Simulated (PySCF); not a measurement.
# Geometry relaxation of Si2NH7

- system: Si2NH7, SMILES [SiH3]N[SiH3]
- method: PBE0-D3(BJ)/def2-SVPD geometry optimisation, gas phase (PySCF 2.14.0)

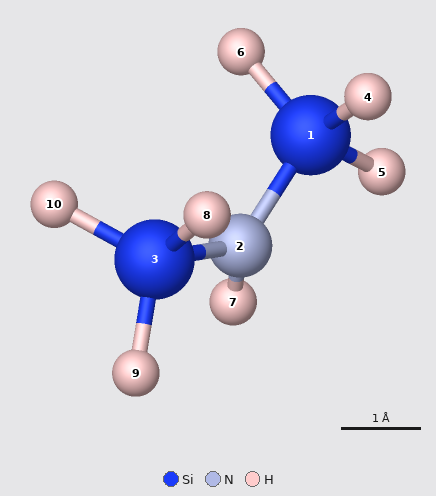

Fig. 1: The starting structure (ball-and-stick view, seen at a tilt; atoms are numbered from 1 in the order of the input).

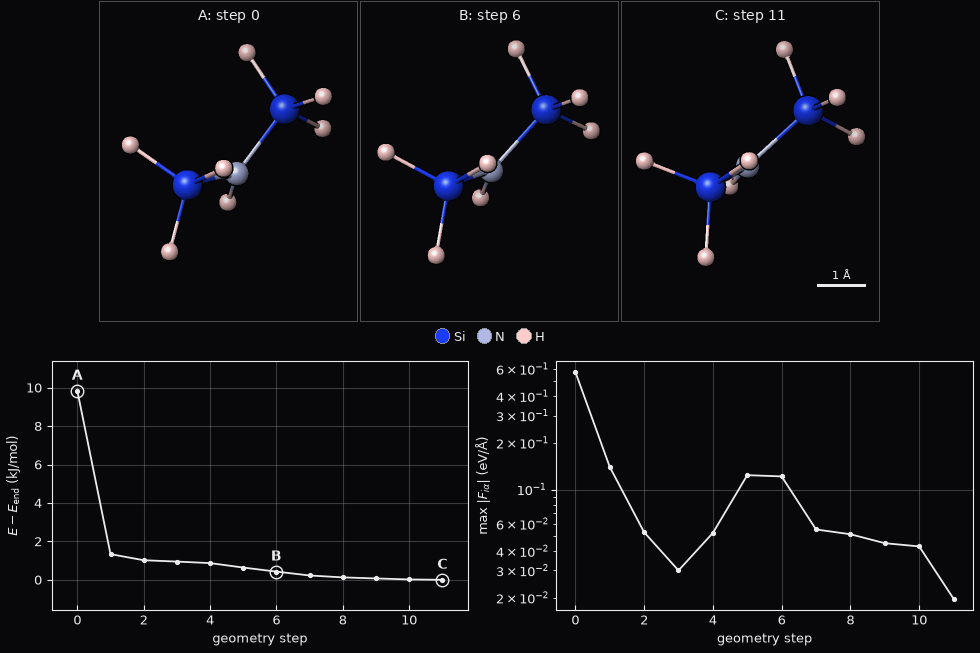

Fig. 2: Frames of the relaxation (ball-and-stick view, seen at a tilt) above the curves, on which the letters mark them (steps are counted from 0).

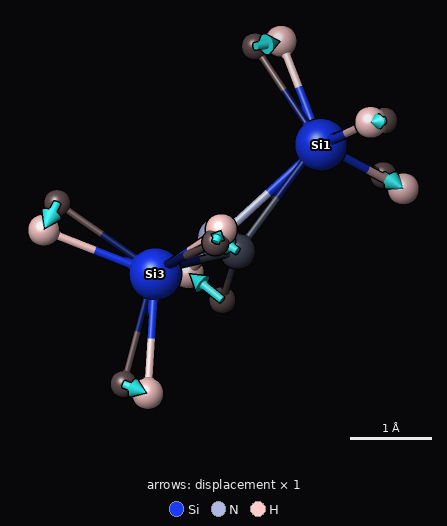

Fig. 3: Start (faint) and end (solid) with the displacements as teal arrows, at true length (ball-and-stick view, seen at a tilt). The two geometries are laid on each other by the best rigid fit. After 11 geometry steps the energy has fallen by 9.84 kJ/mol. Largest force component: 0.58 eV/Å at the start, 0.02 eV/Å at the end. The atom that moves furthest after the best rigid fit is H7 (0.58 Å). By element the largest moves are H 0.58 Å, N 0.32 Å, Si 0.05 Å. Among the contacts that change: Si1–H4 1.461 → 1.491 Å, Si1–H6 1.468 → 1.497 Å, N2–Si3 1.732 → 1.745 Å, N2–H7 1.007 → 1.015 Å. Among the angles that change: N2–Si3–H9 105.7° → 110.6°, N2–Si1–H5 105.6° → 110.2°, H5–Si1–H6 110.2° → 107.5°. (Atoms are counted from 1 in the order of the input.)

The input and output of the run follow.

Input file:
```
{"job": {"xc": "PBE0", "basis": "def2-SVPD", "d3": "d3bj", "grid": 2, "kind": "geom"}, "charge": 0, "multiplicity": 1}
Si    -0.153488    -1.488373     0.466316
N      0.058040     0.227383     0.569622
Si     0.181318     1.383893    -0.713349
H      0.879447    -1.998324    -0.432106
H      0.004714    -1.986355     1.833118
H     -1.479356    -1.845710    -0.053567
H     -0.165953     0.623343     1.467817
H      1.144114     0.855527    -1.675907
H      0.641980     2.623458    -0.087119
H     -1.110816     1.605159    -1.374826
```

The first line tells a small driver script what to run in PySCF; the rest is the geometry in Å.

Command:
```bash
OMP_NUM_THREADS=1 python <driver script> task.json out
```

What the program printed:
```
step   0  E = -637.44094274  max force = 0.011189
step   1  E = -637.44418145  max force = 0.002724
step   2  E = -637.44430248  max force = 0.001030
step   3  E = -637.44432914  max force = 0.000584
step   4  E = -637.44435923  max force = 0.001019
step   5  E = -637.44444781  max force = 0.002407
step   6  E = -637.44452792  max force = 0.002364
step   7  E = -637.44460477  max force = 0.001073
step   8  E = -637.44464267  max force = 0.001000
step   9  E = -637.44466352  max force = 0.000875
step  10  E = -637.44468336  max force = 0.000835
step  11  E = -637.44469100  max force = 0.000383
optimisation converged
```

Trajectory as extended XYZ (Å, eV, eV/Å), 10 of the 12 frames kept, from step=0 to step=11:
```
10
Properties=species:S:1:pos:R:3:forces:R:3 step=0 energy=-17345.65156
Si   -0.1535   -1.4884    0.4663    0.0378   0.4544   0.0912
N     0.0580    0.2274    0.5696   -0.0150   0.0470   0.0983
Si    0.1813    1.3839   -0.7134   -0.0649  -0.2433   0.3968
H     0.8794   -1.9983   -0.4321    0.3743  -0.3667  -0.3790
H     0.0047   -1.9864    1.8331    0.0386  -0.3798   0.4670
H    -1.4794   -1.8457   -0.0536   -0.4653  -0.2837  -0.1916
H    -0.1659    0.6233    1.4678   -0.0619   0.1320   0.3220
H     1.1441    0.8555   -1.6759    0.3857  -0.1142  -0.5126
H     0.6420    2.6235   -0.0871    0.1900   0.5754   0.0645
H    -1.1108    1.6052   -1.3748   -0.4194   0.1789  -0.3566
10
Properties=species:S:1:pos:R:3:forces:R:3 step=1 energy=-17345.73969
Si   -0.1410   -1.4844    0.4714   -0.0624  -0.1401  -0.0180
N     0.0208    0.2510    0.5774    0.0137   0.0175   0.0384
Si    0.1924    1.4121   -0.7151   -0.0283   0.0935  -0.1181
H     0.8950   -2.0387   -0.4523   -0.0018   0.0732   0.0115
H     0.0308   -2.0645    1.8380    0.0151   0.0535  -0.0220
H    -1.4782   -1.9223   -0.0496    0.0398   0.0334   0.0162
H    -0.1933    0.6472    1.4870    0.0055  -0.0152  -0.0274
H     1.1653    0.8935   -1.7242   -0.0155  -0.0382   0.0569
H     0.6840    2.7041   -0.1467    0.0011  -0.0554   0.0250
H    -1.0926    1.6909   -1.4378    0.0327  -0.0223   0.0375
10
Properties=species:S:1:pos:R:3:forces:R:3 step=2 energy=-17345.74298
Si   -0.1435   -1.4787    0.4666   -0.0016  -0.0530   0.0139
N     0.0141    0.2556    0.5865   -0.0149   0.0092   0.0146
Si    0.1889    1.4053   -0.7150    0.0106   0.0464  -0.0261
H     0.8991   -2.0013   -0.4651    0.0021   0.0168  -0.0094
H     0.0406   -2.0596    1.8290    0.0060   0.0034   0.0012
H    -1.4770   -1.9165   -0.0556    0.0017   0.0036   0.0046
H    -0.1987    0.6512    1.4958   -0.0084  -0.0054  -0.0134
H     1.1601    0.8587   -1.7080   -0.0030  -0.0181   0.0052
H     0.6925    2.6910   -0.1484    0.0058  -0.0030   0.0036
H    -1.0929    1.6832   -1.4378    0.0016   0.0001   0.0058
10
Properties=species:S:1:pos:R:3:forces:R:3 step=4 energy=-17345.74452
Si   -0.1443   -1.4804    0.4669    0.0430   0.0524  -0.0044
N    -0.0081    0.2577    0.5852   -0.0255  -0.0032  -0.0132
Si    0.1886    1.4071   -0.7157    0.0298  -0.0472   0.0370
H     0.9004   -1.9715   -0.4794   -0.0077  -0.0161  -0.0039
H     0.0653   -2.0564    1.8273    0.0014  -0.0129   0.0007
H    -1.4749   -1.9372   -0.0435   -0.0106  -0.0091   0.0063
H    -0.2281    0.6528    1.4926   -0.0229   0.0043   0.0029
H     1.1529    0.8297   -1.6979   -0.0042   0.0097  -0.0139
H     0.7161    2.6810   -0.1449    0.0040   0.0091  -0.0095
H    -1.0848    1.7062   -1.4427   -0.0073   0.0131  -0.0021
10
Properties=species:S:1:pos:R:3:forces:R:3 step=5 energy=-17345.74694
Si   -0.1411   -1.4806    0.4677    0.0489   0.1238  -0.0112
N    -0.0603    0.2626    0.5826   -0.0033  -0.0225  -0.0460
Si    0.1923    1.4077   -0.7143    0.0208  -0.1021   0.0796
H     0.8982   -1.9220   -0.5087   -0.0121  -0.0321   0.0072
H     0.1225   -2.0498    1.8216    0.0022  -0.0244  -0.0019
H    -1.4662   -1.9855   -0.0098   -0.0140  -0.0124   0.0083
H    -0.3075    0.6573    1.4830   -0.0359   0.0074   0.0032
H     1.1365    0.7795   -1.6848   -0.0030   0.0295  -0.0172
H     0.7700    2.6576   -0.1390    0.0062   0.0150  -0.0194
H    -1.0613    1.7623   -1.4502   -0.0097   0.0178  -0.0026
10
Properties=species:S:1:pos:R:3:forces:R:3 step=6 energy=-17345.74912
Si   -0.1359   -1.4804    0.4694    0.0275   0.1215  -0.0122
N    -0.1149    0.2651    0.5734    0.0250  -0.0275  -0.0446
Si    0.1980    1.4080   -0.7119    0.0009  -0.0971   0.0741
H     0.8920   -1.8836   -0.5349   -0.0086  -0.0310   0.0135
H     0.1831   -2.0376    1.8168    0.0055  -0.0251  -0.0038
H    -1.4541   -2.0375    0.0320   -0.0118  -0.0072   0.0082
H    -0.3978    0.6593    1.4637   -0.0400   0.0062  -0.0034
H     1.1195    0.7403   -1.6777    0.0012   0.0332  -0.0121
H     0.8260    2.6303   -0.1287    0.0091   0.0134  -0.0207
H    -1.0327    1.8250   -1.4540   -0.0087   0.0136   0.0010
10
Properties=species:S:1:pos:R:3:forces:R:3 step=7 energy=-17345.75121
Si   -0.1297   -1.4811    0.4727   -0.0042   0.0552  -0.0107
N    -0.1645    0.2637    0.5562    0.0457  -0.0157  -0.0100
Si    0.2053    1.4095   -0.7093   -0.0155  -0.0442   0.0272
H     0.8834   -1.8647   -0.5532   -0.0008  -0.0133   0.0107
H     0.2405   -2.0217    1.8145    0.0082  -0.0131  -0.0046
H    -1.4412   -2.0863    0.0796   -0.0058   0.0027   0.0054
H    -0.4910    0.6571    1.4322   -0.0360   0.0032  -0.0100
H     1.1061    0.7210   -1.6790    0.0044   0.0181  -0.0019
H     0.8777    2.6032   -0.1146    0.0093   0.0039  -0.0117
H    -1.0035    1.8881   -1.4511   -0.0053   0.0033   0.0057
10
Properties=species:S:1:pos:R:3:forces:R:3 step=9 energy=-17345.75281
Si   -0.1215   -1.4807    0.4773   -0.0204  -0.0398   0.0022
N    -0.2124    0.2606    0.5359    0.0450   0.0070   0.0298
Si    0.2152    1.4102   -0.7045   -0.0105   0.0330  -0.0271
H     0.8727   -1.8503   -0.5707    0.0020   0.0095  -0.0032
H     0.3076   -2.0055    1.8089    0.0030   0.0049  -0.0015
H    -1.4279   -2.1283    0.1371    0.0016   0.0055   0.0006
H    -0.6092    0.6520    1.3840   -0.0223  -0.0019  -0.0121
H     1.0951    0.7078   -1.6822   -0.0002  -0.0084   0.0040
H     0.9364    2.5716   -0.1007    0.0013  -0.0053   0.0035
H    -0.9730    1.9515   -1.4371    0.0006  -0.0045   0.0038
10
Properties=species:S:1:pos:R:3:forces:R:3 step=10 energy=-17345.75335
Si   -0.1168   -1.4805    0.4803   -0.0098  -0.0429   0.0038
N    -0.2361    0.2592    0.5263    0.0249   0.0112   0.0270
Si    0.2214    1.4110   -0.7013    0.0005   0.0336  -0.0264
H     0.8654   -1.8377   -0.5828    0.0000   0.0089  -0.0063
H     0.3474   -1.9960    1.8041   -0.0009   0.0069   0.0007
H    -1.4202   -2.1486    0.1702    0.0019   0.0038  -0.0005
H    -0.6810    0.6477    1.3518   -0.0122  -0.0028  -0.0074
H     1.0884    0.6968   -1.6813   -0.0026  -0.0101   0.0014
H     0.9700    2.5526   -0.0923   -0.0028  -0.0044   0.0063
H    -0.9555    1.9844   -1.4272    0.0011  -0.0043   0.0014
10
Properties=species:S:1:pos:R:3:forces:R:3 step=11 energy=-17345.75355
Si   -0.1135   -1.4805    0.4823   -0.0012  -0.0197   0.0020
N    -0.2488    0.2587    0.5216    0.0089   0.0068   0.0122
Si    0.2258    1.4117   -0.6990    0.0039   0.0146  -0.0109
H     0.8600   -1.8287   -0.5915   -0.0014   0.0036  -0.0038
H     0.3720   -1.9901    1.8009   -0.0019   0.0039   0.0009
H    -1.4155   -2.1591    0.1905    0.0007   0.0006  -0.0006
H    -0.7264    0.6443    1.3301   -0.0039  -0.0019  -0.0025
H     1.0846    0.6889   -1.6799   -0.0025  -0.0046  -0.0002
H     0.9898    2.5413   -0.0864   -0.0033  -0.0016   0.0039
H    -0.9448    2.0024   -1.4206    0.0007  -0.0017  -0.0010
```

Key numbers:

| quantity | value |
| --- | --- |
| outcome | converged |
| total energy | −637.444691 hartree |
| dipole moment | 0.84 D |
| point group | C1 |
| hardware | 1 CPU thread, shared host |
| wall time | 48 s |
| peak memory | 0.56 GiB |

Hardware used: one thread of Arm Neoverse V2. The machine was shared with other jobs.
